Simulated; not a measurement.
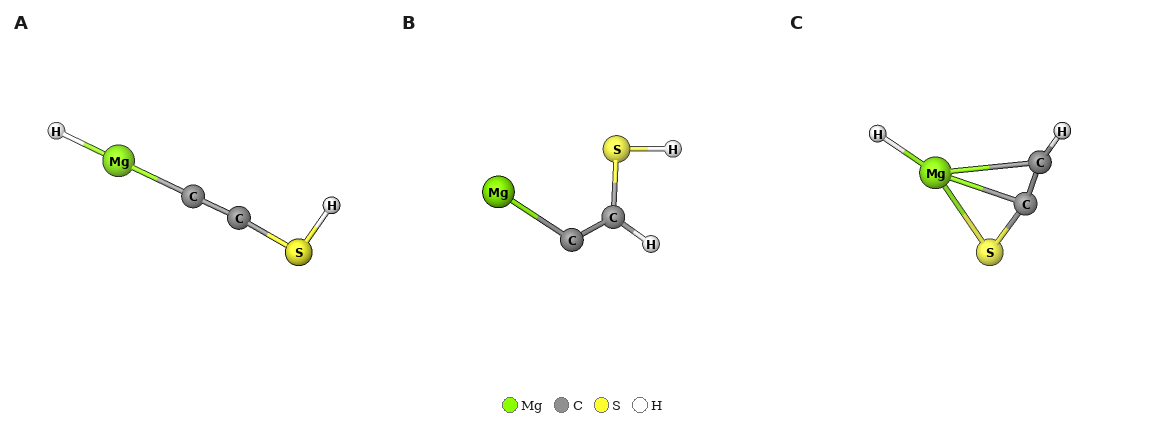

3 stationary structures of one formula. Geometries: PBE-D4/def2-SVP. Electronic energies: PBE-D4/def2-SVP, without zero-point energy. No frequency run is at hand to confirm each as a minimum.

Rank them by energy, lowest first.

Answer. C is lowest (Cs); A lies 98.4 kJ/mol above it, B lies 212.7 kJ/mol above it (C1).

Cost: 3 timed runs behind this (inputs of 6 atoms) needed 14 to 39 s of wall time each, on 2 threads of Arm Neoverse V2. The hosts were shared, so the times are rough. The program was a development build.
